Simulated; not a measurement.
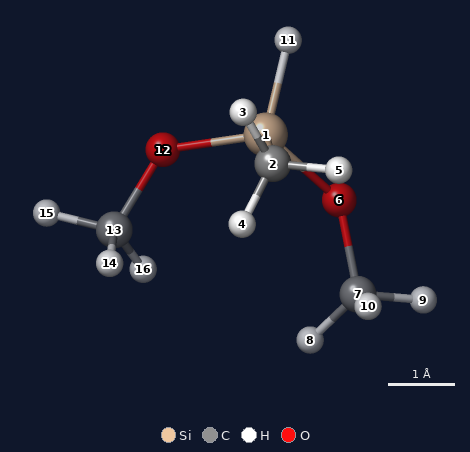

*The input geometry (ball-and-stick view, seen at a tilt; atoms are numbered from 1 in the order of the input).*

# Molecular dynamics, with input and output: C₃H₁₀O₂Si (part 1 of 2)

System: C₃H₁₀O₂Si.
Method: RKS BHLYP/6-31G.

It belongs to a series of runs on one base structure; here: dynamics from the last frame of an earlier run. Figures and captions count atoms from 1; the log counts them from 0 in places.

### The input
```yaml
crystal:
  periodic: [false, false, false]
  atoms:
    - { symbol: Si, position_ang: [-0.229122, 0.118467, 0.011451] }
    - { symbol: C, position_ang: [0.300059, 0.132519, 1.88243] }
    - { symbol: H, position_ang: [-0.45154, 0.629689, 2.38062] }
    - { symbol: H, position_ang: [0.447244, -0.836461, 2.307301] }
    - { symbol: H, position_ang: [1.22776, 0.647194, 2.089264] }
    - { symbol: O, position_ang: [1.167361, -0.248789, -0.855862] }
    - { symbol: C, position_ang: [2.214594, -1.256088, -0.571467] }
    - { symbol: H, position_ang: [1.944175, -2.299339, -0.832032] }
    - { symbol: H, position_ang: [3.043313, -0.87311, -1.160821] }
    - { symbol: H, position_ang: [2.547384, -1.155877, 0.398477] }
    - { symbol: H, position_ang: [-0.757524, 1.461119, -0.375895] }
    - { symbol: O, position_ang: [-1.461756, -0.996661, -0.230117] }
    - { symbol: C, position_ang: [-1.404168, -2.400002, 0.030132] }
    - { symbol: H, position_ang: [-1.080594, -2.696848, 1.030457] }
    - { symbol: H, position_ang: [-2.430237, -2.782042, -0.095261] }
    - { symbol: H, position_ang: [-0.793942, -2.807423, -0.801405] }
basis:
  gaussian: { orbitals: "6-31G" }
hamiltonian:
  xc: { name: BHLYP }
md:
  timestep: 0.5
  n_steps: 100
  ensemble: nvt_langevin
  temperature: 1500.0
  initial_velocities: maxwell_boltzmann
  seed: 544172
  friction: 0.02
```

Run on 1 thread of Arm Neoverse V2, 24 GiB of memory available, shared host.

Launch command:
```bash
dft run input.yaml --threads 1 --pin off --max-ram 2048MiB --backend cpu --events-out ev --progress --plain --runs-dir out
```

### The program's output
```
Engine: dft, aarch64-unknown-linux-gnu
Functional definition: BHLYP
  parameter a = 0.5
  exchange = (1 - a)*b88_x + a*exact_x
  correlation = lyp_c
1092 factors; integrals over basis functions are off by at most 1.5e-4 eV
mean field evaluation 1: about -15231.9371 eV, gradient 5.7e1 eV
mean field evaluation 2: about -15231.9807 eV, gradient 5.9e1 eV
mean field evaluation 4: about -15238.5254 eV, gradient 1.6e0 eV
mean field evaluation 8: about -15238.6800 eV, gradient 1.3e-1 eV
mean field evaluation 16: about -15238.6801 eV, gradient 4.5e-5 eV
mean field -15238.68005999 eV, -560.0111630561 hartree, gradient 4.5e-5 eV, S^2 0.000000; 0 other end points of the search recorded, 0 dependent functions left out
the calculation of the forces begins
reference -15238.68022493 eV, -560.0111691179 hartree; 29, 29 occupied and 49, 49 virtual orbitals, 1092 factors
md step     0: t =     0.00 fs  T =  1406.3 K  F+E_penalty+E_count = -15238.68005999 eV  E_kin = 2.908350 eV  (27 SCF iters)
these checks for a lower state are left out or cut short: starts, cluster_reference, orbital_swaps, neighbouring_geometries, increment
1092 factors; integrals over basis functions are off by at most 1.5e-4 eV
mean field -15238.49155615 eV, -560.0042356679 hartree, gradient 1.6e-5 eV, S^2 0.000000; 0 other end points of the search recorded, 0 dependent functions left out
the calculation of the forces begins
reference -15238.49172054 eV, -560.0042417091 hartree; 29, 29 occupied and 49, 49 virtual orbitals, 1092 factors
md step     1: t =     0.50 fs  T =  1247.5 K  F+E_penalty+E_count = -15238.49155615 eV  E_kin = 2.579990 eV  (32 SCF iters)
[... from here on the SCF iterations and repeated set-up lines of each step are left out, up to the last step ...]
md step     2: t =     1.00 fs  T =  1106.4 K  F+E_penalty+E_count = -15238.19088339 eV  E_kin = 2.288307 eV  (32 SCF iters)
md step     3: t =     1.50 fs  T =   985.9 K  F+E_penalty+E_count = -15237.91149832 eV  E_kin = 2.038926 eV  (32 SCF iters)
md step     4: t =     2.00 fs  T =   945.5 K  F+E_penalty+E_count = -15237.74702614 eV  E_kin = 1.955498 eV  (32 SCF iters)
md step     5: t =     2.50 fs  T =   939.8 K  F+E_penalty+E_count = -15237.70898914 eV  E_kin = 1.943746 eV  (32 SCF iters)
md step     6: t =     3.00 fs  T =   901.3 K  F+E_penalty+E_count = -15237.75987836 eV  E_kin = 1.864061 eV  (32 SCF iters)
md step     7: t =     3.50 fs  T =  1004.6 K  F+E_penalty+E_count = -15237.82522996 eV  E_kin = 2.077724 eV  (32 SCF iters)
md step     8: t =     4.00 fs  T =   939.9 K  F+E_penalty+E_count = -15237.84624442 eV  E_kin = 1.943887 eV  (32 SCF iters)
md step     9: t =     4.50 fs  T =   942.4 K  F+E_penalty+E_count = -15237.80769740 eV  E_kin = 1.949027 eV  (32 SCF iters)
md step    10: t =     5.00 fs  T =   818.7 K  F+E_penalty+E_count = -15237.71923219 eV  E_kin = 1.693228 eV  (32 SCF iters)
md step    11: t =     5.50 fs  T =   705.1 K  F+E_penalty+E_count = -15237.60467854 eV  E_kin = 1.458358 eV  (32 SCF iters)
md step    12: t =     6.00 fs  T =   726.1 K  F+E_penalty+E_count = -15237.49298143 eV  E_kin = 1.501622 eV  (32 SCF iters)
md step    13: t =     6.50 fs  T =   724.7 K  F+E_penalty+E_count = -15237.40165652 eV  E_kin = 1.498746 eV  (32 SCF iters)
md step    14: t =     7.00 fs  T =   708.0 K  F+E_penalty+E_count = -15237.34753223 eV  E_kin = 1.464262 eV  (32 SCF iters)
md step    15: t =     7.50 fs  T =   726.5 K  F+E_penalty+E_count = -15237.36802089 eV  E_kin = 1.502483 eV  (32 SCF iters)
md step    16: t =     8.00 fs  T =   825.5 K  F+E_penalty+E_count = -15237.46588524 eV  E_kin = 1.707173 eV  (32 SCF iters)
md step    17: t =     8.50 fs  T =   902.9 K  F+E_penalty+E_count = -15237.62873892 eV  E_kin = 1.867309 eV  (28 SCF iters)
md step    18: t =     9.00 fs  T =  1007.6 K  F+E_penalty+E_count = -15237.82045709 eV  E_kin = 2.083873 eV  (32 SCF iters)
md step    19: t =     9.50 fs  T =  1050.9 K  F+E_penalty+E_count = -15237.96791048 eV  E_kin = 2.173368 eV  (32 SCF iters)
md step    20: t =    10.00 fs  T =  1107.0 K  F+E_penalty+E_count = -15238.03120245 eV  E_kin = 2.289550 eV  (32 SCF iters)
md step    21: t =    10.50 fs  T =  1128.5 K  F+E_penalty+E_count = -15238.00611406 eV  E_kin = 2.333966 eV  (32 SCF iters)
md step    22: t =    11.00 fs  T =  1108.5 K  F+E_penalty+E_count = -15237.90524161 eV  E_kin = 2.292656 eV  (32 SCF iters)
md step    23: t =    11.50 fs  T =  1020.1 K  F+E_penalty+E_count = -15237.76041000 eV  E_kin = 2.109795 eV  (32 SCF iters)
md step    24: t =    12.00 fs  T =  1003.7 K  F+E_penalty+E_count = -15237.61561494 eV  E_kin = 2.075804 eV  (32 SCF iters)
md step    25: t =    12.50 fs  T =   974.9 K  F+E_penalty+E_count = -15237.47015528 eV  E_kin = 2.016205 eV  (32 SCF iters)
md step    26: t =    13.00 fs  T =   952.9 K  F+E_penalty+E_count = -15237.31765007 eV  E_kin = 1.970777 eV  (32 SCF iters)
md step    27: t =    13.50 fs  T =   870.8 K  F+E_penalty+E_count = -15237.20434729 eV  E_kin = 1.800890 eV  (32 SCF iters)
md step    28: t =    14.00 fs  T =   900.6 K  F+E_penalty+E_count = -15237.15359729 eV  E_kin = 1.862507 eV  (32 SCF iters)
md step    29: t =    14.50 fs  T =   926.3 K  F+E_penalty+E_count = -15237.14543483 eV  E_kin = 1.915773 eV  (32 SCF iters)
md step    30: t =    15.00 fs  T =   949.8 K  F+E_penalty+E_count = -15237.17475792 eV  E_kin = 1.964325 eV  (32 SCF iters)
md step    31: t =    15.50 fs  T =  1066.0 K  F+E_penalty+E_count = -15237.20953035 eV  E_kin = 2.204684 eV  (32 SCF iters)
md step    32: t =    16.00 fs  T =  1082.0 K  F+E_penalty+E_count = -15237.23622828 eV  E_kin = 2.237849 eV  (32 SCF iters)
md step    33: t =    16.50 fs  T =  1173.8 K  F+E_penalty+E_count = -15237.26618961 eV  E_kin = 2.427708 eV  (32 SCF iters)
md step    34: t =    17.00 fs  T =  1144.8 K  F+E_penalty+E_count = -15237.28890914 eV  E_kin = 2.367726 eV  (32 SCF iters)
md step    35: t =    17.50 fs  T =  1021.6 K  F+E_penalty+E_count = -15237.28522678 eV  E_kin = 2.112825 eV  (28 SCF iters)
md step    36: t =    18.00 fs  T =  1039.9 K  F+E_penalty+E_count = -15237.28972374 eV  E_kin = 2.150722 eV  (31 SCF iters)
md step    37: t =    18.50 fs  T =  1012.4 K  F+E_penalty+E_count = -15237.31552799 eV  E_kin = 2.093728 eV  (32 SCF iters)
md step    38: t =    19.00 fs  T =  1011.9 K  F+E_penalty+E_count = -15237.35096434 eV  E_kin = 2.092761 eV  (32 SCF iters)
md step    39: t =    19.50 fs  T =  1082.4 K  F+E_penalty+E_count = -15237.41229219 eV  E_kin = 2.238567 eV  (32 SCF iters)
md step    40: t =    20.00 fs  T =  1182.6 K  F+E_penalty+E_count = -15237.54900833 eV  E_kin = 2.445816 eV  (32 SCF iters)
md step    41: t =    20.50 fs  T =  1390.9 K  F+E_penalty+E_count = -15237.72893839 eV  E_kin = 2.876676 eV  (32 SCF iters)
md step    42: t =    21.00 fs  T =  1455.7 K  F+E_penalty+E_count = -15237.83983714 eV  E_kin = 3.010618 eV  (32 SCF iters)
md step    43: t =    21.50 fs  T =  1461.9 K  F+E_penalty+E_count = -15237.84347069 eV  E_kin = 3.023536 eV  (32 SCF iters)
md step    44: t =    22.00 fs  T =  1360.3 K  F+E_penalty+E_count = -15237.74059253 eV  E_kin = 2.813239 eV  (32 SCF iters)
md step    45: t =    22.50 fs  T =  1274.5 K  F+E_penalty+E_count = -15237.56059445 eV  E_kin = 2.635768 eV  (32 SCF iters)
md step    46: t =    23.00 fs  T =  1255.2 K  F+E_penalty+E_count = -15237.33356283 eV  E_kin = 2.596008 eV  (32 SCF iters)
md step    47: t =    23.50 fs  T =  1115.1 K  F+E_penalty+E_count = -15237.10231326 eV  E_kin = 2.306143 eV  (32 SCF iters)
md step    48: t =    24.00 fs  T =  1086.7 K  F+E_penalty+E_count = -15236.92439708 eV  E_kin = 2.247466 eV  (33 SCF iters)
md step    49: t =    24.50 fs  T =  1037.1 K  F+E_penalty+E_count = -15236.81939253 eV  E_kin = 2.144790 eV  (32 SCF iters)
md step    50: t =    25.00 fs  T =  1019.0 K  F+E_penalty+E_count = -15236.76717375 eV  E_kin = 2.107361 eV  (32 SCF iters)
md step    51: t =    25.50 fs  T =  1024.1 K  F+E_penalty+E_count = -15236.73952302 eV  E_kin = 2.118009 eV  (32 SCF iters)
md step    52: t =    26.00 fs  T =  1034.0 K  F+E_penalty+E_count = -15236.70898623 eV  E_kin = 2.138533 eV  (32 SCF iters)
md step    53: t =    26.50 fs  T =   983.9 K  F+E_penalty+E_count = -15236.66558034 eV  E_kin = 2.034868 eV  (28 SCF iters)
md step    54: t =    27.00 fs  T =  1002.1 K  F+E_penalty+E_count = -15236.61956046 eV  E_kin = 2.072548 eV  (33 SCF iters)
md step    55: t =    27.50 fs  T =   979.4 K  F+E_penalty+E_count = -15236.57504589 eV  E_kin = 2.025516 eV  (33 SCF iters)
md step    56: t =    28.00 fs  T =   947.0 K  F+E_penalty+E_count = -15236.53252468 eV  E_kin = 1.958580 eV  (33 SCF iters)
md step    57: t =    28.50 fs  T =   964.8 K  F+E_penalty+E_count = -15236.49905093 eV  E_kin = 1.995376 eV  (32 SCF iters)
md step    58: t =    29.00 fs  T =  1016.8 K  F+E_penalty+E_count = -15236.48680598 eV  E_kin = 2.103000 eV  (33 SCF iters)
md step    59: t =    29.50 fs  T =  1052.6 K  F+E_penalty+E_count = -15236.48312871 eV  E_kin = 2.176879 eV  (32 SCF iters)
md step    60: t =    30.00 fs  T =  1139.6 K  F+E_penalty+E_count = -15236.48440076 eV  E_kin = 2.356921 eV  (33 SCF iters)
md step    61: t =    30.50 fs  T =  1226.8 K  F+E_penalty+E_count = -15236.51414461 eV  E_kin = 2.537272 eV  (32 SCF iters)
md step    62: t =    31.00 fs  T =  1351.4 K  F+E_penalty+E_count = -15236.55425926 eV  E_kin = 2.794921 eV  (32 SCF iters)
md step    63: t =    31.50 fs  T =  1402.2 K  F+E_penalty+E_count = -15236.59402664 eV  E_kin = 2.900036 eV  (32 SCF iters)
md step    64: t =    32.00 fs  T =  1429.9 K  F+E_penalty+E_count = -15236.63903566 eV  E_kin = 2.957238 eV  (33 SCF iters)
md step    65: t =    32.50 fs  T =  1484.0 K  F+E_penalty+E_count = -15236.69021383 eV  E_kin = 3.069174 eV  (32 SCF iters)
md step    66: t =    33.00 fs  T =  1574.1 K  F+E_penalty+E_count = -15236.73688076 eV  E_kin = 3.255408 eV  (32 SCF iters)
md step    67: t =    33.50 fs  T =  1681.5 K  F+E_penalty+E_count = -15236.75800660 eV  E_kin = 3.477668 eV  (32 SCF iters)
md step    68: t =    34.00 fs  T =  1612.5 K  F+E_penalty+E_count = -15236.74973408 eV  E_kin = 3.334906 eV  (33 SCF iters)
md step    69: t =    34.50 fs  T =  1621.3 K  F+E_penalty+E_count = -15236.70462303 eV  E_kin = 3.353192 eV  (32 SCF iters)
md step    70: t =    35.00 fs  T =  1579.0 K  F+E_penalty+E_count = -15236.61058762 eV  E_kin = 3.265629 eV  (32 SCF iters)
md step    71: t =    35.50 fs  T =  1486.2 K  F+E_penalty+E_count = -15236.49151574 eV  E_kin = 3.073675 eV  (28 SCF iters)
md step    72: t =    36.00 fs  T =  1316.1 K  F+E_penalty+E_count = -15236.38475491 eV  E_kin = 2.721903 eV  (32 SCF iters)
md step    73: t =    36.50 fs  T =  1235.5 K  F+E_penalty+E_count = -15236.31861106 eV  E_kin = 2.555210 eV  (32 SCF iters)
md step    74: t =    37.00 fs  T =  1233.7 K  F+E_penalty+E_count = -15236.30885540 eV  E_kin = 2.551559 eV  (33 SCF iters)
md step    75: t =    37.50 fs  T =  1191.4 K  F+E_penalty+E_count = -15236.35868615 eV  E_kin = 2.464098 eV  (32 SCF iters)
md step    76: t =    38.00 fs  T =  1187.8 K  F+E_penalty+E_count = -15236.45747220 eV  E_kin = 2.456572 eV  (32 SCF iters)
md step    77: t =    38.50 fs  T =  1317.8 K  F+E_penalty+E_count = -15236.61509708 eV  E_kin = 2.725423 eV  (32 SCF iters)
md step    78: t =    39.00 fs  T =  1407.3 K  F+E_penalty+E_count = -15236.81215120 eV  E_kin = 2.910525 eV  (32 SCF iters)
md step    79: t =    39.50 fs  T =  1430.0 K  F+E_penalty+E_count = -15236.97856114 eV  E_kin = 2.957483 eV  (32 SCF iters)
md step    80: t =    40.00 fs  T =  1573.7 K  F+E_penalty+E_count = -15237.07394953 eV  E_kin = 3.254563 eV  (32 SCF iters)
md step    81: t =    40.50 fs  T =  1530.7 K  F+E_penalty+E_count = -15237.08653782 eV  E_kin = 3.165799 eV  (32 SCF iters)
md step    82: t =    41.00 fs  T =  1558.7 K  F+E_penalty+E_count = -15237.05265252 eV  E_kin = 3.223722 eV  (32 SCF iters)
md step    83: t =    41.50 fs  T =  1432.3 K  F+E_penalty+E_count = -15237.00598143 eV  E_kin = 2.962234 eV  (32 SCF iters)
md step    84: t =    42.00 fs  T =  1458.6 K  F+E_penalty+E_count = -15236.96190674 eV  E_kin = 3.016682 eV  (32 SCF iters)
md step    85: t =    42.50 fs  T =  1446.2 K  F+E_penalty+E_count = -15236.93589761 eV  E_kin = 2.990937 eV  (32 SCF iters)
md step    86: t =    43.00 fs  T =  1435.7 K  F+E_penalty+E_count = -15236.91785165 eV  E_kin = 2.969196 eV  (32 SCF iters)
md step    87: t =    43.50 fs  T =  1291.0 K  F+E_penalty+E_count = -15236.88558160 eV  E_kin = 2.669911 eV  (31 SCF iters)
md step    88: t =    44.00 fs  T =  1285.6 K  F+E_penalty+E_count = -15236.83415741 eV  E_kin = 2.658905 eV  (31 SCF iters)
md step    89: t =    44.50 fs  T =  1340.5 K  F+E_penalty+E_count = -15236.74405806 eV  E_kin = 2.772401 eV  (28 SCF iters)
md step    90: t =    45.00 fs  T =  1304.7 K  F+E_penalty+E_count = -15236.64304691 eV  E_kin = 2.698232 eV  (31 SCF iters)
md step    91: t =    45.50 fs  T =  1146.1 K  F+E_penalty+E_count = -15236.55794164 eV  E_kin = 2.370372 eV  (32 SCF iters)
md step    92: t =    46.00 fs  T =  1092.0 K  F+E_penalty+E_count = -15236.50368489 eV  E_kin = 2.258475 eV  (32 SCF iters)
md step    93: t =    46.50 fs  T =  1062.6 K  F+E_penalty+E_count = -15236.48014771 eV  E_kin = 2.197533 eV  (31 SCF iters)
md step    94: t =    47.00 fs  T =  1050.2 K  F+E_penalty+E_count = -15236.49648577 eV  E_kin = 2.171921 eV  (31 SCF iters)
md step    95: t =    47.50 fs  T =  1058.1 K  F+E_penalty+E_count = -15236.55749955 eV  E_kin = 2.188245 eV  (32 SCF iters)
md step    96: t =    48.00 fs  T =  1016.7 K  F+E_penalty+E_count = -15236.64202714 eV  E_kin = 2.102717 eV  (32 SCF iters)
md step    97: t =    48.50 fs  T =  1080.3 K  F+E_penalty+E_count = -15236.77032110 eV  E_kin = 2.234241 eV  (32 SCF iters)
md step    98: t =    49.00 fs  T =  1181.8 K  F+E_penalty+E_count = -15236.96968916 eV  E_kin = 2.444245 eV  (32 SCF iters)
md step    99: t =    49.50 fs  T =  1299.6 K  F+E_penalty+E_count = -15237.22120852 eV  E_kin = 2.687691 eV  (32 SCF iters)
these checks for a lower state are left out or cut short: starts, cluster_reference, orbital_swaps, neighbouring_geometries, increment
1092 factors; integrals over basis functions are off by at most 1.8e-4 eV
mean field -15237.49104022 eV, -559.9674673858 hartree, gradient 1.6e-5 eV, S^2 0.000000; 0 other end points of the search recorded, 0 dependent functions left out
the calculation of the forces begins
reference -15237.49121020 eV, -559.9674736322 hartree; 29, 29 occupied and 49, 49 virtual orbitals, 1092 factors
1092 factors; integrals over basis functions are off by at most 1.8e-4 eV
mean field -15237.49104022 eV, -559.9674673858 hartree, gradient 1.6e-5 eV, S^2 0.000000; 1 other end points of the search recorded, 0 dependent functions left out
the calculation of the forces begins
reference -15237.49121020 eV, -559.9674736322 hartree; 29, 29 occupied and 49, 49 virtual orbitals, 1092 factors
md step   100: t =    50.00 fs  T =  1405.3 K  F+E_penalty+E_count = -15237.49104022 eV  E_kin = 2.906288 eV  (28 SCF iters)
```

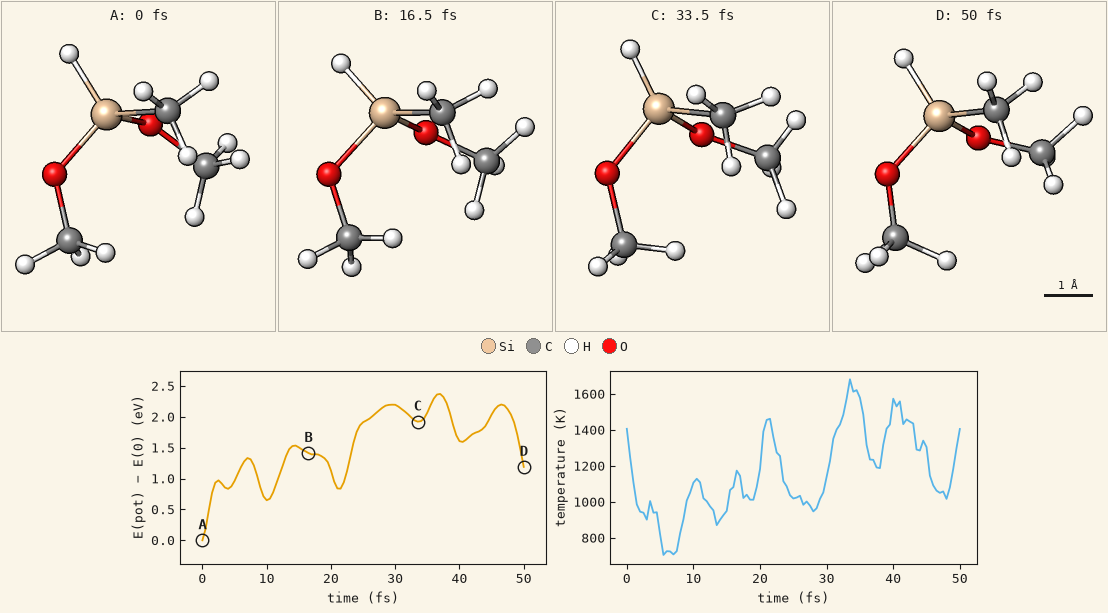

*Frames of the molecular dynamics (ball-and-stick, seen at a tilt) above the curves, on which the letters mark them.*

The trajectory kept here has 101 frames over 50 fs. The temperature starts at 1406 K, ranges from 705 to 1682 K and averages 1274 K over the second half. The potential energy ends 1.189 eV above its first value. After an unweighted best fit of the last frame on the first, the root-mean-square displacement is 0.60 Å, and H8 has moved furthest (1.25 Å).

```
Total energy: -15237.49121020 eV, -559.9674736322 hartree
Atom 0 at    -0.098815     0.118139     0.022514 Å, force    -0.033916     0.699719    -1.267649 eV/Å
Atom 1 at     0.383497     0.146888     1.774031 Å, force    -0.907145     0.791213     3.019830 eV/Å
Atom 2 at    -0.111700     0.828828     2.563297 Å, force     0.264601    -0.979104    -1.889379 eV/Å
Atom 3 at     0.321373    -0.852748     2.252980 Å, force     0.631672     0.630445    -0.530196 eV/Å
Atom 4 at     1.362335     0.565266     1.691823 Å, force     1.205531    -0.317291     0.650090 eV/Å
Atom 5 at     1.164897    -0.556169    -0.891588 Å, force    -0.220958     1.436806    -0.168723 eV/Å
Atom 6 at     2.407755    -1.086182    -0.549693 Å, force     3.355579     2.875817    -2.296344 eV/Å
Atom 7 at     2.187601    -1.738534     0.192537 Å, force     0.395393    -3.546306     1.391641 eV/Å
Atom 8 at     2.955959    -1.261267    -1.537667 Å, force    -1.146431    -1.224392     1.723735 eV/Å
Atom 9 at     3.240342    -0.452450    -0.051151 Å, force    -1.864593     0.302698    -0.503620 eV/Å
Atom 10 at    -0.394643     1.399439    -0.617256 Å, force    -0.241717     0.331634     0.061192 eV/Å
Atom 11 at    -1.382987    -0.889907    -0.232182 Å, force    -0.241530     1.647198    -0.491244 eV/Å
Atom 12 at    -1.454000    -2.230469    -0.182339 Å, force    -1.755497    -5.209390     2.307737 eV/Å
```
